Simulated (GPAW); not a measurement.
**C2H2FN (SMILES FC1=CN1): vdW-DF2/dzp (scalar-relativistic datasets, nve dynamics)**

Aim: a short trajectory of C2H2FN. The job is set up through an ASE script.

The calculation is run with GPAW 26.7.0.

2 further runs of the same task are left out: 2 set aside as unsound or not needed.

**1. The molecule**

The species is C2H2FN (6 atoms), meant as a singlet with charge 0. SMILES: `FC1=CN1`. The shape is that of a GFN2-xTB optimisation. The run starts from this shape.

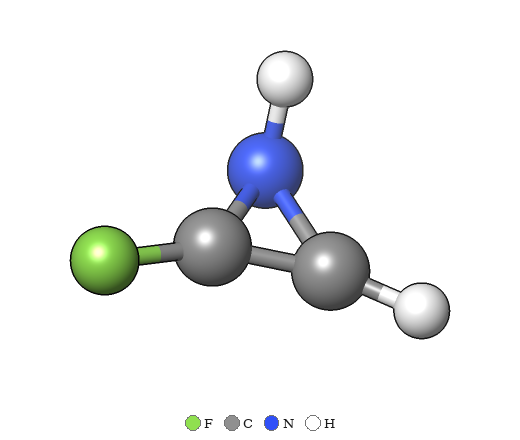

Viewed from a chosen angle; fluorine green, carbon grey, nitrogen blue, hydrogen white.

**2. A short trajectory at vdW-DF2/dzp (scalar-relativistic datasets, nve dynamics)**

Input file molecule.sdf:

```

     RDKit          3D

  6  6  0  0  0  0  0  0  0  0999 V2000
   -0.1562   -1.6634    1.0565 F   0  0  0  0  0  0  0  0  0  0  0  0
   -0.1032   -0.6360    0.2574 C   0  0  0  0  0  0  0  0  0  0  0  0
    0.4304    0.0371   -0.6929 C   0  0  0  0  0  0  0  0  0  0  0  0
   -0.7720    0.6232    0.0756 N   0  0  0  0  0  0  0  0  0  0  0  0
    1.0888    0.3135   -1.4695 H   0  0  0  0  0  0  0  0  0  0  0  0
   -0.4878    1.3255    0.7728 H   0  0  0  0  0  0  0  0  0  0  0  0
  2  1  1  0
  3  2  2  0
  4  3  1  0
  4  2  1  0
  5  3  1  0
  6  4  1  0
M  END
$$$$
```

Input file run.py:

```python
import numpy as np
from ase import units
from ase.io import read
from ase.md.velocitydistribution import MaxwellBoltzmannDistribution, Stationary, ZeroRotation
from ase.md.verlet import VelocityVerlet
from gpaw import GPAW

molecule = read('molecule.sdf')
molecule.set_cell([11.0, 11.0, 11.0])
molecule.center()

gpaw_calc = GPAW(mode='lcao',
                 basis='dzp',
                 h=0.2,
                 xc={'name': 'vdW-DF2', 'backend': 'libvdwxc'},
                 maxiter=100,
                 symmetry='off',
                 txt='molecule.txt')
molecule.calc = gpaw_calc

rng = np.random.default_rng(333)
MaxwellBoltzmannDistribution(molecule, temperature_K=800, rng=rng)
Stationary(molecule)
ZeroRotation(molecule)
dyn = VelocityVerlet(molecule, timestep=0.5 * units.fs, trajectory='md.traj', logfile='-')
dyn.run(30)
```

On the command line:

```
$ python run.py
```

Output:

```text
run.py:22: DeprecationWarning: Use thermalize_momenta
  MaxwellBoltzmannDistribution(molecule, temperature_K=800, rng=rng)
Time[ps]      Etot[eV]     Epot[eV]     Ekin[eV]    T[K]
0.0000         -72.3474     -73.0975       0.7501   967.1
0.0005         -72.3471     -73.0989       0.7518   969.4
0.0010         -72.3464     -73.0825       0.7361   949.1
0.0015         -72.3459     -73.0572       0.7113   917.1
0.0020         -72.3456     -73.0301       0.6846   882.7
0.0025         -72.3456     -73.0051       0.6595   850.4
0.0030         -72.3456     -72.9824       0.6368   821.0
0.0035         -72.3454     -72.9622       0.6167   795.2
0.0040         -72.3452     -72.9468       0.6016   775.7
0.0045         -72.3450     -72.9395       0.5946   766.6
0.0050         -72.3448     -72.9434       0.5985   771.7
0.0055         -72.3450     -72.9595       0.6145   792.3
0.0060         -72.3454     -72.9855       0.6401   825.3
0.0065         -72.3460     -73.0152       0.6692   862.9
0.0070         -72.3469     -73.0383       0.6914   891.5
0.0075         -72.3475     -73.0434       0.6959   897.2
0.0080         -72.3474     -73.0232       0.6757   871.3
0.0085         -72.3467     -72.9806       0.6339   817.4
0.0090         -72.3452     -72.9306       0.5854   754.8
0.0095         -72.3444     -72.8952       0.5508   710.2
0.0100         -72.3447     -72.8879       0.5432   700.3
0.0105         -72.3458     -72.9042       0.5584   720.0
0.0110         -72.3467     -72.9279       0.5812   749.4
0.0115         -72.3471     -72.9438       0.5966   769.3
0.0120         -72.3471     -72.9442       0.5970   769.8
0.0125         -72.3467     -72.9279       0.5812   749.3
0.0130         -72.3466     -72.8980       0.5514   711.0
0.0135         -72.3461     -72.8580       0.5119   660.0
0.0140         -72.3457     -72.8146       0.4689   604.6
0.0145         -72.3453     -72.7748       0.4295   553.8
0.0150         -72.3451     -72.7454       0.4003   516.2
```

molecule.txt (excerpt; [...] marks lines left out):

```text
[...]
Converged in 7 steps
[...]
dipole moment: (0.438041, 0.214469, -0.117839)  # |e|*Ang
[...]
|iter     |     time |      energy | eigst |  dens |
[...]
|iter:   1| 00:05:51 |  -72.746897 |      c|       |
[...]
|iter:   7| 00:06:00 |  -72.745380c|      c| -4.08c|
Converged in 7 steps
[...]
Energy contributions relative to reference atoms: (reference = -6276.038845)
Energy contributions:
  Kinetic:          23.379394
  Coulomb:         -25.669299
  Zero:              0.938523
  External:          0.000000
  Xc:              -71.393998
  Entropy:           0.000000
  Spinorbit:         0.000000
  ----------------------------
  Free energy:     -72.745380
  Extrapolated:    -72.745380
dipole moment: (0.438878, 0.225736, -0.124460)  # |e|*Ang
Fermi level: -4.125
Eigenvalues  # (at kpt = [0.000, 0.000, 0.000])
| band index |      eig [eV] | occ [0-2] |
|------------|---------------|-----------|
|          0 |       -30.387 |     2.000 |
|        ... |               |           |
|          3 |       -14.861 |     2.000 |
|          4 |       -13.476 |     2.000 |
|          5 |       -11.861 |     2.000 |
[... 11 lines of this table left out ...]
|         17 |         6.538 |     0.000 |
Gap: 3.940 eV
Transition (v -> c):
[...]
Forces  # eV/Ang
|        x |        y |        z |
|----------|----------|----------|
|  1.49629 |  0.50475 | -0.98062 |  # F    0
| -2.76482 | -0.59496 |  0.97563 |  # C    1
|  0.65546 |  0.41179 | -0.52906 |  # C    2
|  2.57204 |  1.92131 |  1.06314 |  # N    3
| -0.53170 | -0.74196 |  0.74957 |  # H    4
| -1.56098 | -1.51526 | -1.29616 |  # H    5
Force computation time: 0.115  # s
timing:  # [seconds]
  Total:  360.780  # ━━━━━━━━━━━━━━━━━━━━━━━━━━━━━━━━━━━━━━━━━━━━━━━━━━━━━━━━
  Init:     4.785  # ╸
  SCF:    300.988  # ━━━━━━━━━━━━━━━━━━━━━━━━━━━━━━━━━━━━━━━━━━━━━━╸
  Forces:   3.587  # ╸
  Move:    51.299  # ━━━━━━━━
```

Run time: 6 min. Hardware: 1 thread of Arm Neoverse V2, shared host; peak memory 0.98 GiB.

The path in brief:

```tsv
step	potential energy change (eV)	largest force (eV/Å)	temperature (K)
0	0.0000	2.7361	967
2	0.0150	2.7506	949
4	0.0673	3.0220	883
6	0.1151	3.1468	821
8	0.1507	3.1631	776
10	0.1541	3.0761	772
12	0.1120	2.8128	825
14	0.0592	2.4017	892
16	0.0743	1.9086	871
18	0.1668	3.6872	755
20	0.2096	3.7779	700
22	0.1696	2.1707	749
24	0.1533	2.3457	770
26	0.1995	2.6370	711
28	0.2829	3.2270	605
30	0.3521	3.3819	516
```

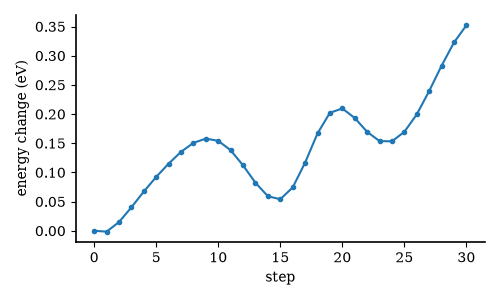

Energy along the run.
